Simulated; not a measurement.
# Run report: Mn3WO6, geometry relaxation (part 1 of 2)

The run: geometry relaxation of Mn3WO6 (R3, 10 atoms in the cell). Method and program: DFT PBE+U, scalar-relativistic, plane waves, PAW, Ueff = 3.9 eV on Mn d, spin-polarised.

Figures and captions count atoms from 1; the log counts them from 0 in places.

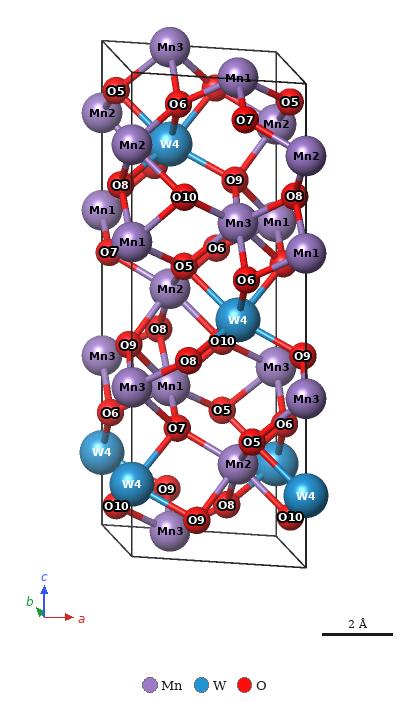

The input geometry (ball-and-stick view of the cell 3 times as large as that of the calculation, set on its symmetry axes, seen at an oblique angle; atoms are numbered from 1 in the order of the input).

The input
```yaml
crystal:
  lattice:
    - [2.6616149999, 1.5366841384, 4.6862999995]
    - [-2.6616149999, 1.5366841384, 4.6862999995]
    - [0.0, -3.0733682717, 4.6863000011]
  atoms:
    - { symbol: Mn, position: [0.350412, 0.350412, 0.350412], spin: 4.34 }
    - { symbol: Mn, position: [0.149281, 0.149281, 0.149281], spin: 4.34 }
    - { symbol: Mn, position: [0.650654, 0.650654, 0.650654], spin: 4.3 }
    - { symbol: W, position: [0.850796, 0.850796, 0.850796] }
    - { symbol: O, position: [0.434308, 0.056142, 0.75294] }
    - { symbol: O, position: [0.056142, 0.75294, 0.434308] }
    - { symbol: O, position: [0.75294, 0.434308, 0.056142] }
    - { symbol: O, position: [0.948196, 0.267053, 0.540217] }
    - { symbol: O, position: [0.267053, 0.540217, 0.948196] }
    - { symbol: O, position: [0.540217, 0.948196, 0.267053] }
basis:
  ecutwfc: 420
  ecutrho_ratio: 4
kpoints:
  mp_grid: { grid: [4, 4, 4] }
hamiltonian:
  xc: pbe
  hubbard: { sites: [{ species: Mn, l: d, u_eff: 3.9 }] }
scf:
  occupations: { method: gaussian, width: 0.05 }
  lower_state_search: "off"
output:
  forces: true
  stress: true
  eigenvalues: true
  populations: true
magnetization:
  spin_polarized: true
relax:
  f_tol: 0.04
  max_steps: 40
  cell: { stress_tol: 0.4, fix: [volume] }
checkpoint:
  read: start.run
  write: ck
  compress: false
  write_wavefunctions: false
  write_every: 100000
```

Run on 8 threads of Intel Xeon @ 2.50GHz (Skylake/Cascade Lake), 64 GiB of memory available, shared host.

Launched with:
```bash
dft run input.yaml --threads 8 --pin off --max-ram 22528MiB --backend cpu --events-out ev --progress --plain --runs-dir out
```

The program's output
```
Warning: checkpoint.read: spin seed differs: saved 45ba6a12e91f…, current e7bae81f1fd5…; the loaded state replaces the seed-built initial guess (but the starting_ns of a DFT+U solve that opens without the state's occupation matrices), so the run may converge into the producing seed's basin, or, where the symmetry group that follows from this deck's starting moments and starting_ns does not hold the saved magnetisation, lose that magnetisation at its first build. Where atoms have moved since the state was saved, this difference can also decide whether moments are moved with them. A self-consistent run of this deck without the state starts from its starting moments and, under a DFT+U term, its starting_ns
Mn: projections on atomic orbitals take those of the free atom [Ne] 3s2 3p6 3d5 4s2, of charge +0.00 (hamiltonian.pseudopotentials.projection_atoms); the dataset's partial waves leave at most 9.0e-7 of an orbital's norm unspanned inside its sphere
W: projections on atomic orbitals take those of the free atom [Kr 4d10 4f14] 5s2 5p6 5d4 6s2, of charge +0.00 (hamiltonian.pseudopotentials.projection_atoms); the dataset's partial waves leave at most 6.5e-5 of an orbital's norm unspanned inside its sphere
O: projections on atomic orbitals take those of the free atom [He] 2s2 2p4, of charge +0.00 (hamiltonian.pseudopotentials.projection_atoms); the dataset's partial waves leave at most 1.9e-8 of an orbital's norm unspanned inside its sphere
Engine: dft, x86_64-unknown-linux-gnu
Pseudopotentials: kind: paw
Pseudopotential: Mn, paw, valence charge 15, recommended cutoff 420 eV (normal), Mn.paw
Pseudopotential: W, paw, valence charge 14, recommended cutoff 420 eV (normal), W.paw
Pseudopotential: O, paw, valence charge 6, recommended cutoff 420 eV (normal), O.paw
Functional definition: PBE
  parameter kappa = 0.804
  parameter beta = 0.06672455060314922
  exchange = pbe_x(kappa = kappa, mu = beta*pi^2/3)
  correlation = pbe_c(beta = beta)
Crystal: 10 atoms, lattice volume = 115.004 Å³
Basis set: ecut = 420 eV, 2253 PW (Γ), exchange–correlation on 80×80×80 points (8 copies of the dense FFT grid, shifted against one another)
Bands: 65, of which v1, the nominal top of the filled ones, is band 48 counted from 1 (47 counted from 0)
Symmetry: 3 space group operations
Space group: R3 (ITA 146), of the structure as read, at distance tolerance 4.9e-5 Å
Magnetic group: BNS 146.10 (UNI 1240), of the structure as read, at distance tolerance 4.9e-5 Å
k-points: 14 of 64 (time reversal used)
Non-local potential: Mn, projectors of the file, l = 0: 3, l = 1: 2, l = 2: 3, l = 3: 1
Non-local potential: W, projectors of the file, l = 0: 3, l = 1: 2, l = 2: 2, l = 3: 1
Non-local potential: O, projectors of the file, l = 0: 2, l = 1: 2, l = 2: 1
PAW form: soft (Blöchl's): semilocal exchange-correlation on the pseudo side does not see the compensation charge
PAW one-centre angular grid: Mn, 590 points (default); XC on 64 Gauss nodes
PAW one-centre angular grid: W, 590 points (default); XC on 64 Gauss nodes
PAW one-centre angular grid: O, 110 points (default); XC on 64 Gauss nodes
Initial density: read from a saved state, or passed on in memory by an earlier SCF of this step, an earlier step, the calling program or the single point that the run made first
Stability of the state it starts from, as read at its close in the collinear treatment: not read negative (Ritz values of 1 − χ₀K, real part plus size of imaginary part, from 0.92 to 1.1, by its mixing steps under the symmetry group of the SCF that read it); its run was given moments
Starting moments: Σ|m| = 12.98 μB on 3 of 10 sites; this step starts from the density that it was given
Initial wavefunctions: pseudopotential atomic-orbital guess
Functional: x = pbe(κ = 0.804, μ = 0.2195149727645171), c = pbe(β = 0.06672455060314922)
iter 1 solved again at ethr=1.06e-7 eV; its pass at ethr=3.10e-3 eV (dr2=1.00e-4 eV) is discarded
SCF iter   1: F=—  HF=-25481.831105 eV  |F-HF|=—  |Δ(HF+E_count)|=         —  Δρ=4.95e-6 (↑4.95e-6 ↓2.39e-6)  dr2=4.73e-8  dr2_m=5.53e-9  M=15.000 μB ∫|m|=15.291 μB  β_m=0.30  ethr=1.06e-7  ⟨swp⟩=3.7  Hψ=11466  notcnv=0
preconditioner: auto → Kerker (q_TF=auto, 2.643 Å⁻¹)  [metal: Δε(μ)=0.042 eV  Ē_g=11.541 eV  σ=0.050 eV  W_gap=0.44  n_scr=32 (ndim 8)  ℏωp=27.5 eV  f_vac=0.029  D(μ)=2.75/eV (n_scr^D=14)]
spin=Collinear: Kerker preconditioning applied to the charge; magnetization (m = ρ↑ − ρ↓) channel mixes plain (no charge-response kernel on spin).
SCF iter   2: F=—  HF=-25481.831109 eV  |F-HF|=—  |Δ(HF+E_count)|=   4.15e-6  Δρ=2.86e-6 (↑2.86e-6 ↓1.75e-6)  dr2=2.25e-8  dr2_m=1.86e-9  M=15.000 μB ∫|m|=15.291 μB  β_m=0.49  ethr=4.98e-11  ⟨swp⟩=8.1  Hψ=7102  notcnv=0
SCF iter   3: F=-25481.831109 eV  HF=-25481.831109 eV  |F-HF|=1.43e-9  |Δ(HF+E_count)|=   6.66e-9  Δρ=1.25e-6 (↑1.25e-6 ↓1.00e-6)  dr2=1.02e-8  dr2_m=1.90e-10  M=15.000 μB ∫|m|=15.291 μB  ethr=2.37e-11  ⟨swp⟩=1.5  Hψ=4370  notcnv=0
SCF 1 converged in 3 iterations: F = -25481.831109 eV  dr2 = 1.02e-8
  greatest PAW one-centre occupation: 1.003 electrons in one spin orbital (limit 2), on the Mn atom at site 1 (counted from 0), in its partial waves of l = 1
relax step   1: F+E_penalty+E_count = -25481.83110914 eV  Δ(F+E_penalty+E_count) = +0.000e0 eV  max|allowed force component| = 3.364e0 eV/Å  Δτ_max = 0.0000 Å  P = -3.928 GPa  Ω = 115.004 Å³  fix = [volume]  reactions: volume -3.928 GPa  (3 SCF iters, dr2 threshold 1.00e-7 eV, accepted)
Basis set: ecut = 420 eV, 2237 PW (Γ), exchange–correlation on 80×80×80 points (8 copies of the dense FFT grid, shifted against one another)
Initial density: handed on by an earlier stage of this run
Initial wavefunctions: those handed on with the density
iter 1 solved again at ethr=1.60e-3 eV; its pass at ethr=3.10e-3 eV (dr2=1.52e0 eV) is discarded
SCF iter   1: F=—  HF=-25484.905423 eV  |F-HF|=—  |Δ(HF+E_count)|=         —  Δρ=3.57e-2 (↑3.57e-2 ↓1.22e-2)  dr2=1.51e0  dr2_m=3.77e-1  M=15.000 μB ∫|m|=15.038 μB  β_m=0.30  ethr=1.60e-3  ⟨swp⟩=1.7  Hψ=7591  notcnv=0
preconditioner: auto → Resta (q_TF=auto, 2.643 Å⁻¹)  ε∞=6.3  [insulator: Δε(μ)=1.242 eV  Ē_g=11.981 eV  σ=0.050 eV  W_gap=1.00  n_scr=34 (ndim 8)  ℏωp=27.5 eV  f_vac=0.035  D(μ)=0.00/eV (n_scr^D=0)  ε∞_Penn≈6.3]
spin=Collinear: Resta preconditioning applied to the charge; magnetization (m = ρ↑ − ρ↓) channel mixes plain (no charge-response kernel on spin).
SCF iter   2: F=—  HF=-25484.788143 eV  |F-HF|=—  |Δ(HF+E_count)|=   1.17e-1  Δρ=1.91e-2 (↑1.91e-2 ↓9.71e-3)  dr2=2.56e-1  dr2_m=1.43e-1  M=15.000 μB ∫|m|=15.034 μB  β_m=0.43  ethr=1.59e-3  ⟨swp⟩=2.1  Hψ=2314  notcnv=0
SCF iter   3: F=—  HF=-25484.850268 eV  |F-HF|=—  |Δ(HF+E_count)|=   6.21e-2  Δρ=7.96e-3 (↑7.96e-3 ↓5.40e-3)  dr2=3.63e-2  dr2_m=3.13e-2  M=15.000 μB ∫|m|=15.015 μB  β_m=0.62  ethr=2.70e-4  ⟨swp⟩=3.7  Hψ=3615  notcnv=0
SCF iter   4: F=—  HF=-25484.883840 eV  |F-HF|=—  |Δ(HF+E_count)|=   3.36e-2  Δρ=1.57e-3 (↑1.35e-3 ↓1.57e-3)  dr2=2.68e-3  dr2_m=1.47e-3  M=15.000 μB ∫|m|=15.005 μB  β_m=0.70  ethr=3.82e-5  ⟨swp⟩=2.0  Hψ=3570  notcnv=0  defer=44
SCF iter   5: F=—  HF=-25484.885584 eV  |F-HF|=—  |Δ(HF+E_count)|=   1.74e-3  Δρ=9.47e-4 (↑9.47e-4 ↓5.90e-4)  dr2=1.27e-3  dr2_m=2.67e-4  M=15.000 μB ∫|m|=15.003 μB  β_m=0.70  ethr=2.82e-6  ⟨swp⟩=2.0  Hψ=3177  notcnv=0  defer=44
SCF iter   6: F=—  HF=-25484.885656 eV  |F-HF|=—  |Δ(HF+E_count)|=   7.22e-5  Δρ=2.31e-4 (↑2.31e-4 ↓2.21e-4)  dr2=8.93e-5  dr2_m=3.04e-5  M=15.000 μB ∫|m|=15.003 μB  β_m=0.74  ethr=1.33e-6  ⟨swp⟩=2.1  Hψ=2521  notcnv=0  defer=44
SCF iter   7: F=—  HF=-25484.885688 eV  |F-HF|=—  |Δ(HF+E_count)|=   3.10e-5  Δρ=9.02e-5 (↑9.02e-5 ↓8.81e-5)  dr2=1.24e-5  dr2_m=3.98e-6  M=15.000 μB ∫|m|=15.003 μB  β_m=0.78  ethr=9.39e-8  ⟨swp⟩=2.1  Hψ=2724  notcnv=0  defer=44
SCF iter   8: F=—  HF=-25484.885691 eV  |F-HF|=—  |Δ(HF+E_count)|=   3.47e-6  Δρ=2.55e-5 (↑2.55e-5 ↓1.96e-5)  dr2=1.75e-6  dr2_m=2.30e-7  M=15.000 μB ∫|m|=15.003 μB  β_m=0.76  ethr=1.30e-8  ⟨swp⟩=2.0  Hψ=2751  notcnv=0  defer=44
SCF iter   9: F=-25484.885691 eV  HF=-25484.885691 eV  |F-HF|=4.78e-8  |Δ(HF+E_count)|=   1.75e-7  Δρ=6.81e-6 (↑6.54e-6 ↓6.81e-6)  dr2=2.23e-7  dr2_m=9.40e-9  M=15.000 μB ∫|m|=15.003 μB  ethr=1.05e-9  ⟨swp⟩=9.2  Hψ=7513  notcnv=0
SCF 2 converged in 9 iterations: F = -25484.885691 eV  dr2 = 2.23e-7
[... from here on the iterations of each SCF are left out, up to the last one ...]
relax step   2: F+E_penalty+E_count = -25484.88569121 eV  Δ(F+E_penalty+E_count) = -3.055e0 eV  max|allowed force component| = 2.174e0 eV/Å  Δτ_max = 0.1911 Å  P = +2.331 GPa  Ω = 115.004 Å³  energy of the carried Pulay correction = +4.716e-16 eV  fix = [volume]  reactions: volume +2.331 GPa  (9 SCF iters, dr2 threshold 1.00e-6 eV, accepted)
Basis set: ecut = 420 eV, 2265 PW (Γ), exchange–correlation on 80×80×80 points (8 copies of the dense FFT grid, shifted against one another)
preconditioner: auto → Resta (q_TF=auto, 2.643 Å⁻¹)  ε∞=5.9  [insulator: Δε(μ)=2.240 eV  Ē_g=12.399 eV  σ=0.050 eV  W_gap=1.00  n_scr=32 (ndim 8)  ℏωp=27.5 eV  f_vac=0.031  D(μ)=0.00/eV (n_scr^D=0)  ε∞_Penn≈5.9]
spin=Collinear: Resta preconditioning applied to the charge; magnetization (m = ρ↑ − ρ↓) channel mixes plain (no charge-response kernel on spin).
SCF 3 converged in 8 iterations: F = -25484.887290 eV  dr2 = 4.75e-7
relax step   3: F+E_penalty+E_count = -25484.88728965 eV  Δ(F+E_penalty+E_count) = -1.598e-3 eV  max|allowed force component| = 2.687e0 eV/Å  Δτ_max = 0.1950 Å  P = +17.978 GPa  Ω = 115.004 Å³  fix = [volume]  reactions: volume +17.978 GPa  (8 SCF iters, dr2 threshold 1.00e-6 eV, accepted)
Basis set: ecut = 420 eV, 2223 PW (Γ), exchange–correlation on 80×80×80 points (8 copies of the dense FFT grid, shifted against one another)
preconditioner: auto → Resta (q_TF=auto, 2.643 Å⁻¹)  ε∞=6.2  [insulator: Δε(μ)=1.885 eV  Ē_g=12.069 eV  σ=0.050 eV  W_gap=1.00  n_scr=32 (ndim 8)  ℏωp=27.5 eV  f_vac=0.015  D(μ)=0.00/eV (n_scr^D=0)  ε∞_Penn≈6.2]
spin=Collinear: Resta preconditioning applied to the charge; magnetization (m = ρ↑ − ρ↓) channel mixes plain (no charge-response kernel on spin).
SCF 4 converged in 9 iterations: F = -25485.598067 eV  dr2 = 3.80e-8
relax step   4: F+E_penalty+E_count = -25485.59806699 eV  Δ(F+E_penalty+E_count) = -7.108e-1 eV  max|allowed force component| = 5.730e-1 eV/Å  Δτ_max = 0.0994 Å  P = +6.406 GPa  Ω = 115.004 Å³  energy of the carried Pulay correction = -7.861e-17 eV  fix = [volume]  reactions: volume +6.406 GPa  (9 SCF iters, dr2 threshold 1.00e-6 eV, accepted)
preconditioner: auto → Resta (q_TF=auto, 2.643 Å⁻¹)  ε∞=6.2  [insulator: Δε(μ)=1.738 eV  Ē_g=12.110 eV  σ=0.050 eV  W_gap=1.00  n_scr=32 (ndim 8)  ℏωp=27.5 eV  f_vac=0.018  D(μ)=0.00/eV (n_scr^D=0)  ε∞_Penn≈6.2]
spin=Collinear: Resta preconditioning applied to the charge; magnetization (m = ρ↑ − ρ↓) channel mixes plain (no charge-response kernel on spin).
SCF 5 converged in 7 iterations: F = -25485.621363 eV  dr2 = 9.50e-7
relax step   5: F+E_penalty+E_count = -25485.62136267 eV  Δ(F+E_penalty+E_count) = -2.330e-2 eV  max|allowed force component| = 3.669e-1 eV/Å  Δτ_max = 0.0594 Å  P = +6.400 GPa  Ω = 115.004 Å³  fix = [volume]  reactions: volume +6.400 GPa  (7 SCF iters, dr2 threshold 1.00e-6 eV, accepted)
preconditioner: auto → Resta (q_TF=auto, 2.643 Å⁻¹)  ε∞=6.2  [insulator: Δε(μ)=1.703 eV  Ē_g=12.109 eV  σ=0.050 eV  W_gap=1.00  n_scr=32 (ndim 8)  ℏωp=27.5 eV  f_vac=0.016  D(μ)=0.00/eV (n_scr^D=0)  ε∞_Penn≈6.2]
spin=Collinear: Resta preconditioning applied to the charge; magnetization (m = ρ↑ − ρ↓) channel mixes plain (no charge-response kernel on spin).
SCF 6 converged in 7 iterations: F = -25485.627517 eV  dr2 = 3.75e-7
relax step   6: F+E_penalty+E_count = -25485.62751747 eV  Δ(F+E_penalty+E_count) = -6.155e-3 eV  max|allowed force component| = 1.788e-1 eV/Å  Δτ_max = 0.0267 Å  P = +6.582 GPa  Ω = 115.004 Å³  energy of the carried Pulay correction = +3.144e-16 eV  fix = [volume]  reactions: volume +6.582 GPa  (7 SCF iters, dr2 threshold 1.00e-6 eV, accepted)
Basis set: ecut = 420 eV, 2235 PW (Γ), exchange–correlation on 80×80×80 points (8 copies of the dense FFT grid, shifted against one another)
preconditioner: auto → Resta (q_TF=auto, 2.643 Å⁻¹)  ε∞=6.1  [insulator: Δε(μ)=1.685 eV  Ē_g=12.114 eV  σ=0.050 eV  W_gap=1.00  n_scr=32 (ndim 8)  ℏωp=27.5 eV  f_vac=0.017  D(μ)=0.00/eV (n_scr^D=0)  ε∞_Penn≈6.1]
spin=Collinear: Resta preconditioning applied to the charge; magnetization (m = ρ↑ − ρ↓) channel mixes plain (no charge-response kernel on spin).
SCF 7 converged in 5 iterations: F = -25485.628262 eV  dr2 = 5.50e-7
relax step   7: F+E_penalty+E_count = -25485.62826187 eV  Δ(F+E_penalty+E_count) = -7.444e-4 eV  max|allowed force component| = 3.471e-2 eV/Å  Δτ_max = 0.0062 Å  P = +6.662 GPa  Ω = 115.004 Å³  energy of the carried Pulay correction = +1.572e-16 eV  fix = [volume]  reactions: volume +6.662 GPa  (5 SCF iters, dr2 threshold 1.00e-6 eV, accepted)
Initial wavefunctions: pseudopotential atomic-orbital guess (no wavefunctions were taken with the density)
iter 1 solved again at ethr=1.93e-7 eV; its pass at ethr=3.10e-3 eV (dr2=1.83e-4 eV) is discarded
SCF iter   1: F=—  HF=-25485.628349 eV  |F-HF|=—  |Δ(HF+E_count)|=         —  Δρ=4.12e-5 (↑4.12e-5 ↓4.03e-5)  dr2=9.67e-7  dr2_m=1.63e-8  M=15.000 μB ∫|m|=15.001 μB  β_m=0.30  ethr=1.93e-7  ⟨swp⟩=3.0  Hψ=11170  notcnv=0
preconditioner: auto → Resta (q_TF=auto, 2.643 Å⁻¹)  ε∞=6.1  [insulator: Δε(μ)=1.687 eV  Ē_g=12.113 eV  σ=0.050 eV  W_gap=1.00  n_scr=32 (ndim 8)  ℏωp=27.5 eV  f_vac=0.017  D(μ)=0.00/eV (n_scr^D=0)  ε∞_Penn≈6.1]
spin=Collinear: Resta preconditioning applied to the charge; magnetization (m = ρ↑ − ρ↓) channel mixes plain (no charge-response kernel on spin).
SCF iter   2: F=—  HF=-25485.628367 eV  |F-HF|=—  |Δ(HF+E_count)|=   1.86e-5  Δρ=2.92e-5 (↑2.92e-5 ↓2.87e-5)  dr2=5.48e-7  dr2_m=8.82e-9  M=15.000 μB ∫|m|=15.001 μB  β_m=0.65  ethr=1.02e-9  ⟨swp⟩=2.0  Hψ=2871  notcnv=0
SCF iter   3: F=—  HF=-25485.628392 eV  |F-HF|=—  |Δ(HF+E_count)|=   2.48e-5  Δρ=2.62e-6 (↑2.58e-6 ↓2.62e-6)  dr2=3.90e-8  dr2_m=4.36e-10  M=15.000 μB ∫|m|=15.001 μB  β_m=0.68  ethr=5.77e-10  ⟨swp⟩=2.0  Hψ=2688  notcnv=0
SCF iter   4: F=—  HF=-25485.628392 eV  |F-HF|=—  |Δ(HF+E_count)|=   7.01e-8  Δρ=1.91e-6 (↑1.91e-6 ↓1.87e-6)  dr2=9.04e-9  dr2_m=6.55e-11  M=15.000 μB ∫|m|=15.001 μB  β_m=0.84  ethr=4.10e-11  ⟨swp⟩=2.0  Hψ=2494  notcnv=0
SCF iter   5: F=-25485.628392 eV  HF=-25485.628392 eV  |F-HF|=1.45e-9  |Δ(HF+E_count)|=   8.19e-8  Δρ=6.52e-7 (↑6.52e-7 ↓5.57e-7)  dr2=1.88e-9  dr2_m=1.32e-11  M=15.000 μB ∫|m|=15.001 μB  ethr=6.74e-12  ⟨swp⟩=4.7  Hψ=5505  notcnv=0
SCF 8 converged in 5 iterations: F = -25485.628392 eV  dr2 = 1.88e-9
relax step   8: F+E_penalty+E_count = -25485.62839203 eV  Δ(F+E_penalty+E_count) = -1.302e-4 eV  max|allowed force component| = 3.525e-2 eV/Å  Δτ_max = 0.0000 Å  P = +6.663 GPa  Ω = 115.004 Å³  fix = [volume]  reactions: volume +6.663 GPa  stress off target by 1.47e-1 GPa on what of the cell is left free  SCF on the basis re-selected at this cell (its energy is not comparable with the rows above)  (5 SCF iters)
```

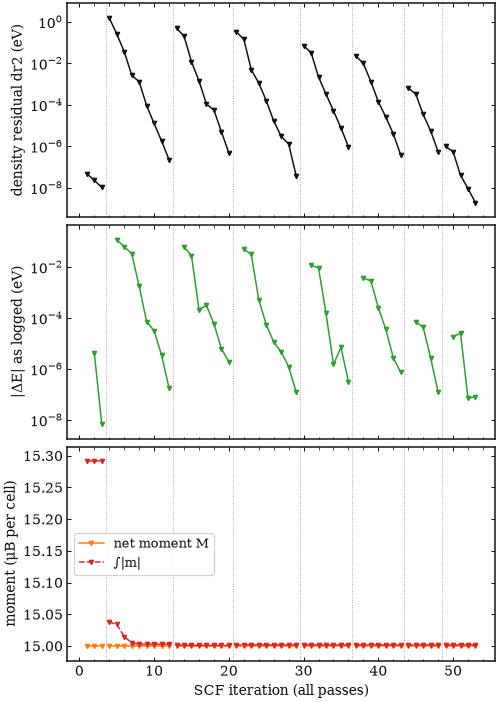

Convergence of the self-consistent field: density residual dr2, size of the energy change and magnetic moment against the SCF iteration. The dotted lines part the SCF passes of the relaxation: geometry steps, rejected trials and re-solves on a re-selected basis. The 8 passes take 3 to 9 iterations each, 53 in all. The net moment stays at 15.0 μB per cell.

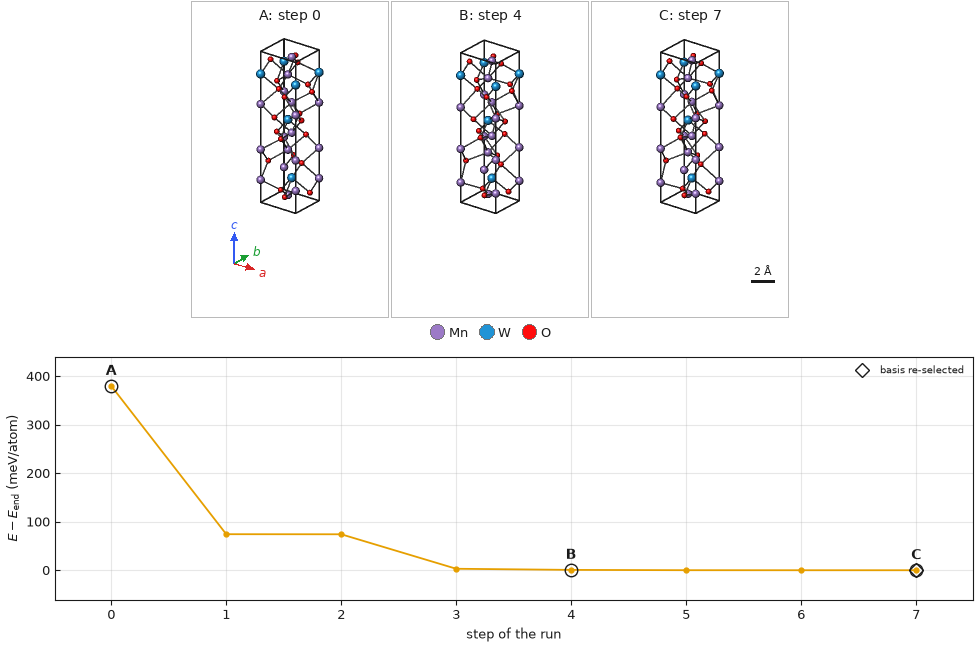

Frames of the relaxation (ball-and-stick view of the cell 3 times as large as that of the calculation, set on its symmetry axes, seen slightly off an axis) above the curves, on which the letters mark them (the first geometry is step 0 here and step 1 in the log).

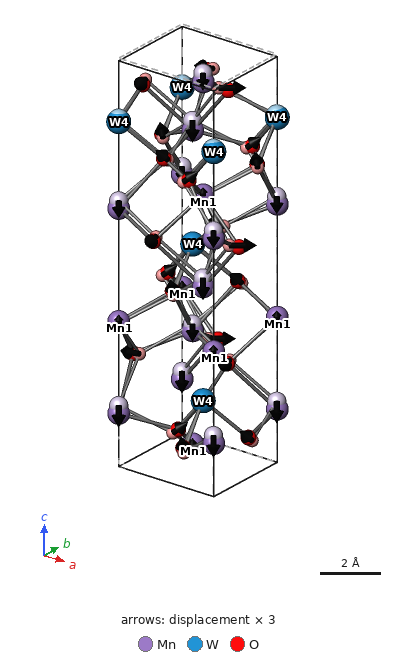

Start (faint) and end (solid) with the displacements (without the part carried along by the change of the cell) as black arrows, magnified 3 times (ball-and-stick view of the cell 3 times as large as that of the calculation, set on its symmetry axes, seen slightly off an axis). After 6 geometry steps the energy has fallen by 380 meV per atom. The largest force component goes from 3.4 to 0.035 eV/Å. Pressure: −3.93 GPa at the start and 6.66 GPa at the end. The largest moves relative to the cell, 0.32 Å, are those of O8, O9 and O10. By element the largest moves are O 0.32 Å, Mn 0.26 Å, W 0.01 Å. The drawn cell changes at constant volume: a = b 5.323 → 5.341 Å (+0.3 %), c 14.059 → 13.965 Å (−0.7 %). Among the contacts that change: W4–O10 2.160 → 1.884 Å, Mn2–O10 2.137 → 2.400 Å, W4–O5 2.199 → 1.991 Å, Mn1–O10 2.100 → 2.282 Å. Among the angles that change: Mn2–O8–Mn3 136.0° → 118.9°, O5–Mn2–O8 165.3° → 149.5°, O5–Mn2–O10 88.7° → 73.6°. The space group stays R3 (No. 146). A last SCF at the same geometry on a re-selected plane-wave basis shifts the energy by next to nothing (0.0 meV per atom). (Atoms are counted from 1 in the order of the input.)

Time and hardware: the PBE+U fixed-volume relaxation behind this (10 atoms in its input) took 36 s of wall time on 8 threads of Intel Xeon Platinum 8259CL (Skylake/Cascade Lake). The machine was shared with other jobs. The program was a development build.
